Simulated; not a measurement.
# K3AsOs: one candidate structure

Where does K3AsOs go from the start given, hexagonal perovskite (2H) type (P6_3/mmc, No. 194)?

Program: an electronic-structure code. Level of theory: DFT PBE, scalar-relativistic, plane waves, PAW. These are calculated values, not measurements.

**1. The system as given**

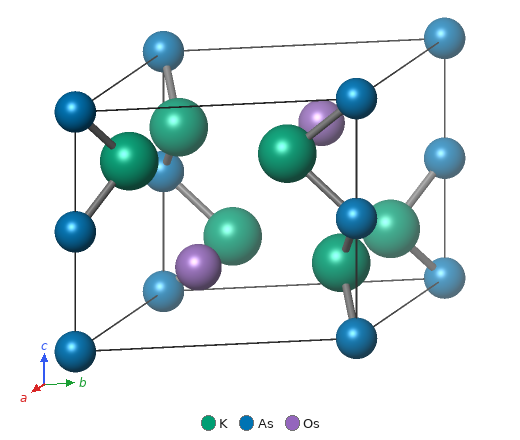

The starting structure, seen slightly off an axis (potassium teal, arsenic blue, osmium purple). Atoms on the faces are drawn again on the opposite ones.

Structure file:

```
CELL_PARAMETERS angstrom
7.34159 0.00000 0.00000
-3.67079 6.35800 0.00000
0.00000 0.00000 6.27230
ATOMIC_POSITIONS crystal
K 0.14600 0.29200 0.25000
K 0.85400 0.14600 0.75000
K 0.85400 0.70800 0.75000
K 0.14600 0.85400 0.25000
K 0.70800 0.85400 0.25000
K 0.29200 0.14600 0.75000
As 0.00000 0.00000 0.50000
As 0.00000 0.00000 0.00000
Os 0.33333 0.66667 0.75000
Os 0.66667 0.33333 0.25000
```

This is candidate A: hexagonal perovskite (2H) type (P6_3/mmc, No. 194).

**2. Probe: one point at the start (candidate A)**

input.yaml reads:

```yaml
crystal:
  lattice:
    - [7.3415876328, 0.0, 0.0]
    - [-3.6707938164, 6.3580013941, 0.0]
    - [0.0, 0.0, 6.2722977822]
  atoms:
    - { symbol: K, position: [0.146, 0.2919999999, 0.25] }
    - { symbol: K, position: [0.854, 0.146, 0.75] }
    - { symbol: K, position: [0.854, 0.7080000001, 0.75] }
    - { symbol: K, position: [0.146, 0.854, 0.25] }
    - { symbol: K, position: [0.7080000001, 0.854, 0.25] }
    - { symbol: K, position: [0.2919999999, 0.146, 0.75] }
    - { symbol: As, position: [0.0, 0.0, 0.5] }
    - { symbol: As, position: [0.0, 0.0, 0.0] }
    - { symbol: Os, position: [0.3333333333, 0.6666666667, 0.75] }
    - { symbol: Os, position: [0.6666666667, 0.3333333333, 0.25] }
basis:
  ecutwfc: 420
kpoints:
  mp_grid: { grid: [3, 3, 4] }
hamiltonian:
  xc: pbe
scf:
  occupations: { method: gaussian, width: 0.1 }
  lower_state_search: "off"
output:
  forces: true
  stress: true
  eigenvalues: true
```

The run is started by

```sh
$ dft run input.yaml --threads 1 --pin off --max-ram 2560MiB --backend cpu --events-out ev --progress --plain --runs-dir out
```

Standard output, cut to the lines that bear on the results:

```text
[...]
SCF converged after 11 iterations
Free energy (F): -41680.271035 eV
[...]
E sigma→0 (E₀):  -41680.144785 eV
Entropy (-TS):   -0.252501 eV (-25.250 meV/atom)
Fermi energy:    6.395743 eV
[...]
--- Forces (eV/Å), atoms counted from 1 ---
  atom   1  K      0.00000000     7.77125640     0.00000000
  atom   2  K     -6.73010546     3.88562820     0.00000000
  atom   3  K      0.00000000    -7.77125640     0.00000000
  atom   4  K      6.73010546    -3.88562820     0.00000000
  atom   5  K     -6.73010546    -3.88562820     0.00000000
  atom   6  K      6.73010546     3.88562820     0.00000000
  atom   7  As    -0.00000000    -0.00000000     0.00000000
  atom   8  As    -0.00000000    -0.00000000     0.00000000
[...]
--- Stress (GPa, compression-positive) ---
       21.020705       0.000000       0.000000
        0.000000      21.020705       0.000000
        0.000000       0.000000      26.547277
  P = ⅓ Tr σ = 22.8629 GPa (228.629 kbar)
--- Band table (eV; the first three rows and the last of 9) ---
[...]
```

Wall time 10 s (1 thread of Oxide Virtual Turin-like (Zen 5), shared host); peak memory 0.62 GiB.

Read-out: pressure 22.9 GPa, largest force 7.77 eV/Å, gap on this mesh none (metal). Stress or forces are large, so a loose relaxation on a coarse mesh comes first.

**3. Rough relaxation on the coarse mesh (candidate A)**

Edit input.yaml of step 2 so:

```diff
@@ -29 +29,6 @@
   eigenvalues: true
+relax:
+  adjacent_minimum: "off"
+  f_tol: 0.04
+  max_steps: 70
+  cell: { stress_tol: 0.4 }
```

The run is started by

```sh
$ dft run input.yaml --threads 1 --pin off --max-ram 2560MiB --backend cpu --events-out ev --progress --plain --runs-dir out
```

Standard output:

```text
Warning: RAYON_NUM_THREADS=1 ignored (pool sized by the plan → 1); use --threads N
Engine: dft, x86_64-unknown-linux-gnu
Pseudopotentials: kind: paw
Pseudopotential: K, paw, valence charge 9, recommended cutoff 420 eV (normal), K.paw
Pseudopotential: As, paw, valence charge 15, recommended cutoff 420 eV (normal), As.paw
Pseudopotential: Os, paw, valence charge 16, recommended cutoff 420 eV (normal), Os.paw
Functional definition: PBE
  parameter kappa = 0.804
  parameter beta = 0.06672455060314922
  exchange = pbe_x(kappa = kappa, mu = beta*pi^2/3)
  correlation = pbe_c(beta = beta)
Crystal: 10 atoms, lattice volume = 292.777 Å³
Basis set: ecut = 420 eV, 5697 PW (Γ), exchange–correlation on 100×100×90 points (8 copies of the dense FFT grid, shifted against one another)
Bands: 70, of which v1, the nominal top of the filled ones, is band 58 counted from 1 (57 counted from 0)
Symmetry: 24 space group operations
Space group: P63/mmc (ITA 194), of the structure as read, at distance tolerance 6.6e-5 Å
k-points: 9 of 36
Non-local potential: K, projectors of the file, l = 0: 3, l = 1: 2, l = 2: 2
Non-local potential: As, projectors of the file, l = 0: 2, l = 1: 2, l = 2: 3, l = 3: 1
Non-local potential: Os, projectors of the file, l = 0: 3, l = 1: 2, l = 2: 2, l = 3: 1
PAW form: soft (Blöchl's): semilocal exchange-correlation on the pseudo side does not see the compensation charge
PAW one-centre angular grid: K, 110 points (default); XC on 64 Gauss nodes
PAW one-centre angular grid: As, 590 points (default); XC on 64 Gauss nodes
PAW one-centre angular grid: Os, 590 points (default); XC on 64 Gauss nodes
Initial density: superposition of atomic densities (neutral atoms: chi_scale 0, normalization atom), corrected by the library's trained network
Initial wavefunctions: pseudopotential atomic-orbital guess
Functional: x = pbe(κ = 0.804, μ = 0.2195149727645171), c = pbe(β = 0.06672455060314922)
SCF iter   1: F=—  HF=-41680.281461 eV  |F-HF|=—  |Δ(HF+E_count)|=         —  Δρ=1.04e-2  dr2=8.11e-1  ethr=1.77e-3  ⟨swp⟩=7.2  Hψ=2414  notcnv=0
preconditioner: auto → LDOS  [metal: Δε(μ)=0.010 eV  Ē_g=10.095 eV  σ=0.100 eV  W_gap=0.06  n_scr=70 (ndim 8)  ℏωp=17.9 eV  f_vac=0.073  D(μ)=46.66/eV (n_scr^D=790)  β→1.0]
SCF iter   2: F=—  HF=-41680.284863 eV  |F-HF|=—  |Δ(HF+E_count)|=   3.40e-3  Δρ=8.70e-3  dr2=1.67e-1  ethr=6.99e-4  ⟨swp⟩=2.0  Hψ=780  notcnv=0  defer=20
SCF iter   3: F=—  HF=-41680.304684 eV  |F-HF|=—  |Δ(HF+E_count)|=   1.98e-2  Δρ=1.29e-2  dr2=3.31e-1  ethr=1.44e-4  ⟨swp⟩=2.0  Hψ=637  notcnv=0  defer=20
SCF iter   4: F=—  HF=-41680.271243 eV  |F-HF|=—  |Δ(HF+E_count)|=   3.34e-2  Δρ=1.77e-3  dr2=1.04e-2  ethr=1.44e-4  ⟨swp⟩=1.2  Hψ=613  notcnv=0  defer=20
SCF iter   5: F=—  HF=-41680.271091 eV  |F-HF|=—  |Δ(HF+E_count)|=   1.52e-4  Δρ=5.54e-4  dr2=1.53e-3  ethr=8.98e-6  ⟨swp⟩=1.0  Hψ=610  notcnv=0  defer=20
SCF iter   6: F=—  HF=-41680.271165 eV  |F-HF|=—  |Δ(HF+E_count)|=   7.42e-5  Δρ=2.16e-4  dr2=1.61e-4  ethr=1.32e-6  ⟨swp⟩=2.0  Hψ=698  notcnv=0  defer=20
SCF iter   7: F=—  HF=-41680.271175 eV  |F-HF|=—  |Δ(HF+E_count)|=   9.94e-6  Δρ=1.09e-4  dr2=5.38e-5  ethr=1.39e-7  ⟨swp⟩=2.9  Hψ=1109  notcnv=0  defer=20
SCF iter   8: F=—  HF=-41680.271037 eV  |F-HF|=—  |Δ(HF+E_count)|=   1.39e-4  Δρ=5.36e-5  dr2=1.33e-5  ethr=4.64e-8  ⟨swp⟩=2.1  Hψ=891  notcnv=0  defer=20
SCF iter   9: F=—  HF=-41680.271035 eV  |F-HF|=—  |Δ(HF+E_count)|=   1.15e-6  Δρ=2.10e-5  dr2=4.05e-6  ethr=1.15e-8  ⟨swp⟩=2.0  Hψ=1064  notcnv=0  defer=20
SCF iter  10: F=—  HF=-41680.271035 eV  |F-HF|=—  |Δ(HF+E_count)|=   3.11e-7  Δρ=6.24e-6  dr2=2.28e-7  ethr=3.49e-9  ⟨swp⟩=2.0  Hψ=700  notcnv=0  defer=20
SCF iter  11: F=-41680.271035 eV  HF=-41680.271035 eV  |F-HF|=4.20e-9  |Δ(HF+E_count)|=   9.29e-8  Δρ=2.65e-6  dr2=2.65e-8  ethr=8.62e-11  ⟨swp⟩=9.4  Hψ=2234  notcnv=0
SCF 1 converged in 11 iterations: F = -41680.271035 eV  dr2 = 2.65e-8
relax step   1: F+E_penalty+E_count = -41680.27103524 eV  Δ(F+E_penalty+E_count) = +0.000e0 eV  max|allowed force component| = 7.771e0 eV/Å  Δτ_max = 0.0000 Å  P = +22.863 GPa  Ω = 292.777 Å³  (11 SCF iters, dr2 threshold 1.00e-7 eV, accepted)
[... from here on, the SCF cycles and remarks between the steps are left out ...]
relax step   2: F+E_penalty+E_count = -41689.05476618 eV  Δ(F+E_penalty+E_count) = -8.784e0 eV  max|allowed force component| = 4.015e0 eV/Å  Δτ_max = 0.1949 Å  P = +11.302 GPa  Ω = 311.837 Å³  energy of the carried Pulay correction = -1.148e-3 eV  (13 SCF iters, dr2 threshold 1.00e-6 eV, accepted)
relax step   3: F+E_penalty+E_count = -41693.33026384 eV  Δ(F+E_penalty+E_count) = -4.275e0 eV  max|allowed force component| = 1.714e0 eV/Å  Δτ_max = 0.1948 Å  P = +4.608 GPa  Ω = 329.579 Å³  energy of the carried Pulay correction = -2.153e-3 eV  (14 SCF iters, dr2 threshold 1.00e-6 eV, accepted)
relax step   4: F+E_penalty+E_count = -41694.98266468 eV  Δ(F+E_penalty+E_count) = -1.652e0 eV  max|allowed force component| = 5.339e-1 eV/Å  Δτ_max = 0.1703 Å  P = +1.660 GPa  Ω = 337.071 Å³  energy of the carried Pulay correction = -2.560e-3 eV  (15 SCF iters, dr2 threshold 1.00e-6 eV, accepted)
relax step   5: F+E_penalty+E_count = -41695.62345464 eV  Δ(F+E_penalty+E_count) = -6.408e-1 eV  max|allowed force component| = 5.835e-2 eV/Å  Δτ_max = 0.0922 Å  P = +0.581 GPa  Ω = 339.677 Å³  energy of the carried Pulay correction = -2.700e-3 eV  (13 SCF iters, dr2 threshold 1.00e-6 eV, accepted)
relax step   6: F+E_penalty+E_count = -41696.09464165 eV  Δ(F+E_penalty+E_count) = -4.712e-1 eV  max|allowed force component| = 1.442e-1 eV/Å  Δτ_max = 0.0434 Å  P = +0.291 GPa  Ω = 338.687 Å³  energy of the carried Pulay correction = -2.647e-3 eV  (10 SCF iters, dr2 threshold 1.00e-6 eV, accepted)
relax step   7: F+E_penalty+E_count = -41696.38070950 eV  Δ(F+E_penalty+E_count) = -2.861e-1 eV  max|allowed force component| = 2.038e-1 eV/Å  Δτ_max = 0.0079 Å  P = +0.519 GPa  Ω = 337.309 Å³  energy of the carried Pulay correction = -2.573e-3 eV  (9 SCF iters, dr2 threshold 1.00e-6 eV, accepted)
relax step   8: F+E_penalty+E_count = -41696.44717068 eV  Δ(F+E_penalty+E_count) = -6.646e-2 eV  max|allowed force component| = 2.545e-2 eV/Å  Δτ_max = 0.0557 Å  P = -0.019 GPa  Ω = 346.338 Å³  energy of the carried Pulay correction = -3.052e-3 eV  (13 SCF iters, dr2 threshold 1.00e-6 eV, accepted)
relax step   9: F+E_penalty+E_count = -41696.69810311 eV  Δ(F+E_penalty+E_count) = -2.509e-1 eV  max|allowed force component| = 2.451e-2 eV/Å  Δτ_max = 0.0000 Å  P = +1.075 GPa  Ω = 346.338 Å³  stress off target by 1.50e0 GPa  SCF on the basis re-selected at this cell (its energy is not comparable with the rows above)  (10 SCF iters)
relax step  10: F+E_penalty+E_count = -41696.85081583 eV  Δ(F+E_penalty+E_count) = -1.527e-1 eV  max|allowed force component| = 7.269e-2 eV/Å  Δτ_max = 0.0299 Å  P = +0.152 GPa  Ω = 372.740 Å³  energy of the carried Pulay correction = -2.054e-3 eV  (11 SCF iters, dr2 threshold 1.00e-6 eV, accepted)
relax step  11: F+E_penalty+E_count = -41696.86998334 eV  Δ(F+E_penalty+E_count) = -1.917e-2 eV  max|allowed force component| = 2.647e-2 eV/Å  Δτ_max = 0.0085 Å  P = +0.146 GPa  Ω = 378.096 Å³  energy of the carried Pulay correction = -2.674e-3 eV  (9 SCF iters, dr2 threshold 3.30e-7 eV, accepted)
relax step  12: F+E_penalty+E_count = -41696.87241115 eV  Δ(F+E_penalty+E_count) = -2.428e-3 eV  max|allowed force component| = 2.647e-2 eV/Å  Δτ_max = 0.0000 Å  P = +0.147 GPa  Ω = 378.096 Å³  stress off target by 2.47e-1 GPa  SCF on the basis re-selected at this cell (its energy is not comparable with the rows above)  (8 SCF iters)
basis re-selected at this cell: Δ(F+E_penalty+E_count) = -2.428e-3 eV, ΔP = +0.001 GPa vs the last step (what re-selecting the basis moved, of the pressure what is left beyond the Pulay correction that the steps carried, after the strain that the cell walked since its last selection, with what the two solves' SCF thresholds leave and, on support functions, any second-order correction that the steps lacked; it is no measure of the basis error at this ecutwfc). The dense FFT grid was sized anew with the basis: this SCF ran on 64×64×36 points, the steps before it on 60×60×36, so part of this shift can come from that change (see relax.cell in the input reference). This SCF's stress stands 2.47e-1 GPa from its target on what of the cell is left free (relax.cell.stress_tol is 4.00e-1 GPa) and its largest allowed force component is 2.65e-2 eV/Å (relax.f_tol is 4.00e-2 eV/Å): within both
SCF converged after 8 iterations
Free energy (F): -41696.872411 eV
Harris-Foulkes:  -41696.872411 eV  (|F-HF|=3.59e-9)
Internal energy: -41696.611754 eV  (E = F + TS)
E sigma→0 (E₀):  -41696.742082 eV
Entropy (-TS):   -0.260658 eV (-26.066 meV/atom)
Fermi energy:    4.843336 eV
--- Per-component energies (eV) ---
  E_band       = -1954.311047
  E_kinetic    = 2860.198281
  E_local      = -13104.400733  (includes V_loc(G=0)·N_el)
  E_nonlocal   = -1265.229442
  E_hartree    = 5693.144509
  E_xc         = -1493.239078
  E_vxc        = -1702.334021  (∫ρ·V_xc dr)
  E_paw        = -26385.273894  (= ΣΔE_a)
  E_vpaw       = -128.840296  (= ΣTr[D̂ρ^β])
  E_aug_tail   = -0.000140  (compensation charges beyond the density's cutoff)
  E_ewald      = -8001.811258
  E_smearing   = -0.260658  (= −TS)
  E_closure    = 0.000000  (closes the sum)
  Σ components = -41696.872411   (vs F -41696.872411, Δ=0.00e0)
--- Forces (eV/Å), atoms counted from 1 ---
  atom   1  K      0.00000000     0.02647376     0.00000000
  atom   2  K     -0.02292695     0.01323688     0.00000000
  atom   3  K      0.00000000    -0.02647376     0.00000000
  atom   4  K      0.02292695    -0.01323688     0.00000000
  atom   5  K     -0.02292695    -0.01323688     0.00000000
  atom   6  K      0.02292695     0.01323688     0.00000000
  atom   7  As     0.00000000     0.00000000     0.00000000
  atom   8  As     0.00000000     0.00000000     0.00000000
  atom   9  Os     0.00000000    -0.00000000     0.00000000
  atom  10  Os    -0.00000000     0.00000000     0.00000000
  max |Σ_I F_I| component: 1.04e-17 eV/Å
--- Stress (GPa, compression-positive) ---
        0.096907       0.000000       0.000000
       -0.000000       0.096907       0.000000
        0.000000       0.000000       0.247099
  P = ⅓ Tr σ = 0.1470 GPa (1.470 kbar)
--- Band table (eV; the first three rows and the last of 9) ---
  k-point 0: bands = ["-79.1992", "-79.1992", "-38.6933", "-38.6933", "-38.6933", "-38.6933", "-38.6742", "-38.6742", "-30.7085", "-30.5811", "-30.5811", "-30.5108", "-30.5108", "-30.4961", "-30.4398", "-30.4398", "-30.4324", "-30.4324", "-25.9206", "-25.9031", "-25.9031", "-25.9001", "-25.8930", "-25.8930", "-9.6201", "-9.5370", "-9.5370", "-9.5083", "-9.4939", "-9.4939", "-9.4658", "-9.4571", "-9.4197", "-9.4197", "-9.3712", "-9.3707", "-9.3707", "-9.3612", "-9.3354", "-9.3354", "-9.3245", "-9.3245", "-7.2816", "-2.4161", "-0.1110", "1.8803", "1.8803", "2.2623", "3.0461", "4.4334", "4.5056", "4.6366", "4.6366", "4.7594", "4.7594", "4.7738", "4.7738", "4.8190", "4.8190", "5.6491", "5.6491", "5.8382", "5.8382", "6.9971", "6.9971", "7.7218", "8.3299", "8.4281", "8.4281", "8.8217"]
[... 3 lines left out ...]
--- Relaxed structure (10 steps of the walk, 10 accepted, 2 SCFs on fresh bases) ---
  F+E_penalty+E_count = -41696.87241115 eV   max|allowed force component| = 2.647e-2 eV/Å   (the final SCF, on the basis selected at the relaxed cell)
  cell:  # Å, volume = 378.0965 Å³
    - [9.376592492876949, 0.0, 0.0]
    - [-4.688296246438474, 8.120367299765896, 0.0]
    - [0.0, 0.0, 4.96571637155983]
  atoms:
    - { symbol: K, position: [0.19526569724022874, 0.3905313944804576, 0.25] }
    - { symbol: K, position: [0.8047343027597712, 0.19526569724022877, 0.7500000000000002] }
    - { symbol: K, position: [0.8047343027597712, 0.6094686055195424, 0.7500000000000002] }
    - { symbol: K, position: [0.1952656972402286, 0.804734302759771, 0.25] }
    - { symbol: K, position: [0.6094686055195424, 0.804734302759771, 0.25] }
    - { symbol: K, position: [0.3905313944804576, 0.19526569724022877, 0.7500000000000002] }
    - { symbol: As, position: [-1.5377908067569337e-18, 9.413014595540754e-19, 0.5] }
    - { symbol: As, position: [-1.5377908067569331e-18, 9.413014595540766e-19, -9.518653346694788e-35] }
    - { symbol: Os, position: [0.33333333333333337, 0.6666666666666669, 0.7500000000000002] }
    - { symbol: Os, position: [0.6666666666666667, 0.33333333333333337, 0.25] }
```

Wall time 3 min (1 thread of Oxide Virtual Turin-like (Zen 5), shared host); peak memory 0.72 GiB.

Step by step:

```
step  energy from step 1 (eV/cell)  largest force component (eV/Å)  pressure (GPa)  volume (Å³)
   1                        0.0000                          7.7713           22.86       292.78
   2                       -8.7837                          4.0152           11.30       311.84
   3                      -13.0592                          1.7137            4.61       329.58
   4                      -14.7116                          0.5339            1.66       337.07
   5                      -15.3524                          0.0583            0.58       339.68
   6                      -15.8236                          0.1442            0.29       338.69
   7                      -16.1097                          0.2038            0.52       337.31
   8                      -16.1761                          0.0254           -0.02       346.34
   9                      -16.4271                          0.0245            1.08       346.34
  10                      -16.5798                          0.0727            0.15       372.74
  11                      -16.5989                          0.0265            0.15       378.10
  12                      -16.6014                          0.0265            0.15       378.10
```

Step 1 is the start. Steps 9, 12 each repeat the geometry before them on a plane-wave basis chosen anew, so the energy can jump there without any move.

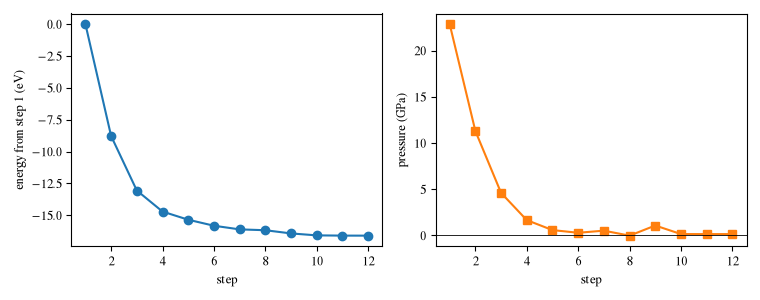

Energy and pressure along the relaxation.

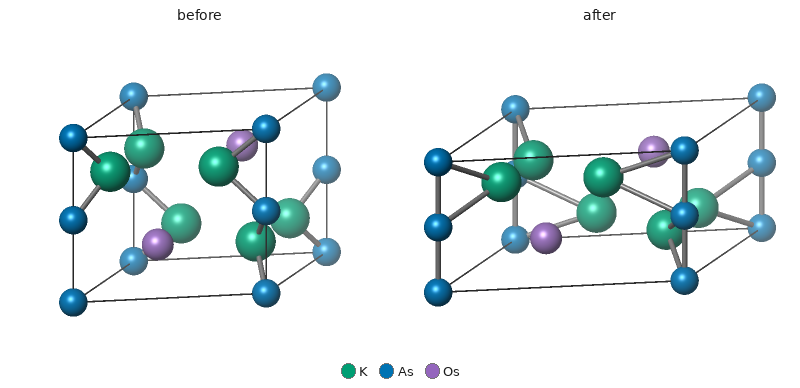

The structure before (left) and after (right) the relaxation, drawn at the same scale.

|  | before | after | change |
| --- | --- | --- | --- |
| a (Å) | 7.342 | 9.377 | +27.7 % |
| b (Å) | 7.342 | 9.377 | +27.7 % |
| c (Å) | 6.272 | 4.966 | -20.8 % |
| volume (Å³/atom) | 29.28 | 37.81 | +29.1 % |
| shortest distance (Å) | 2.430 | 2.483 | +2.2 % |
| space group (0.01 Å) | P6_3/mmc | P6_3/mmc | same |

Forces and stress were held to the start's 24 operations: a distortion of lower symmetry was not tested.

(Continued in part 2 of 2.)
